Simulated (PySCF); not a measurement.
# C4H9F3Si2 (SMILES FC(F)(F)[SiH2][SiH2]C1CC1): what the fields show

Input file:

```
{"job": {"kind": "nmr", "xc": "PBE0", "basis": "pcSseg-1"}, "charge": 0, "multiplicity": 1}
F      3.311992    -0.114526     1.961058
C      3.280841     0.195964     0.644392
F      3.250759     1.547328     0.587909
F      4.477309    -0.169332     0.148230
Si     1.758212    -0.612082    -0.259713
Si    -0.099907     0.223687     0.856046
C     -1.634669    -0.508349     0.043567
C     -2.237879     0.167989    -1.157341
C     -2.956139     0.199514     0.148935
H      2.013814    -0.230147    -1.652249
H      2.082002    -2.038059    -0.149085
H     -0.186607     1.689271     0.760242
H     -0.105296    -0.127658     2.285084
H     -1.697299    -1.590999     0.039240
H     -2.635847    -0.446954    -1.950771
H     -1.786360     1.082995    -1.510584
H     -3.849721    -0.396559     0.259619
H     -2.993964     1.134233     0.687111
```

Command:

```sh
OMP_NUM_THREADS=1 python probes_run.py task.json out
```

Geometry: GFN2-xTB.

Computed with PBE0/pcSseg-1, SCF density, gas phase, non-relativistic (PySCF).

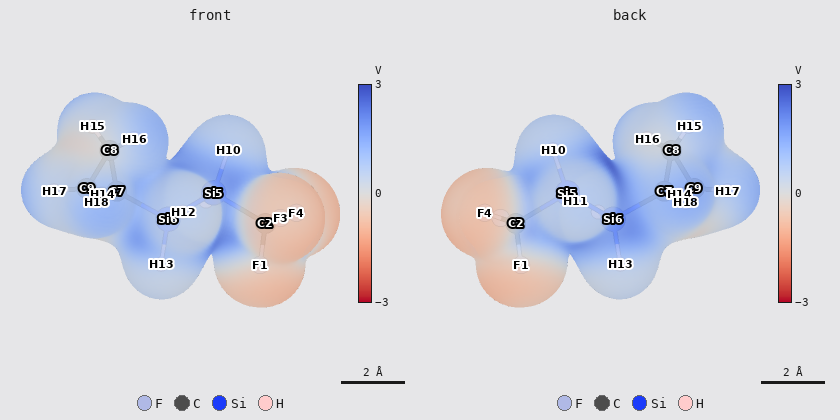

Figure 1. The molecular electrostatic potential painted on the density surface at 0.004 e/bohr³, seen from the front and from behind; red is negative and blue positive.

Question: Where is the surface potential most negative and most positive?

Answer: The most negative region (about −0.9 V) lies over F1, F3 and F4, the most positive (about +2.4 V) over Si5.

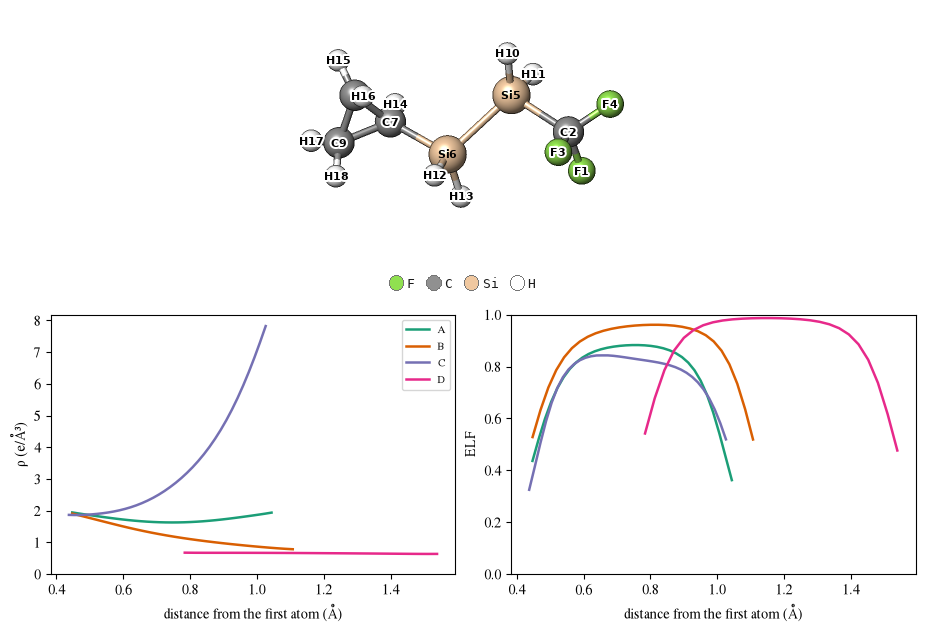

Figure 2. Total electron density and electron localisation function along straight lines between neighbouring atoms. The curves leave out the atomic cores. The structure is drawn too.

Question: Which curve belongs to which contact (C–C, C–F, C–Si and Si–Si)? The first atom named is at distance zero.

Answer: Curve A: C–C (1.49 Å): ρ at the midpoint is about 1.6 e/Å³; the ELF peaks at about 0.90 between the atoms; localised, covalent bonding. Curve B: C–Si (1.88 Å): ρ at the midpoint is about 0.93 e/Å³; the ELF peaks at about 0.95 between the atoms (a covalent bond). Curve C: C–F (1.35 Å): ρ is about 2.3 e/Å³ halfway, with its minimum of 1.9 e/Å³ about 0.5 Å from C; the ELF peaks at about 0.85 between the atoms, as expected for a shared but strongly polarised pair. Curve D: Si–Si (2.32 Å): ρ is about 0.66 e/Å³ halfway; the ELF peaks at about 1 between the atoms, as expected for a covalent bond.

Time and hardware: the PBE0/pcSseg-1 NMR shielding run behind this (18 atoms in its input) took 2.5 min on one thread of Intel Xeon at 2.5 GHz, with a peak memory of 0.92 GiB. The host was shared with other jobs.
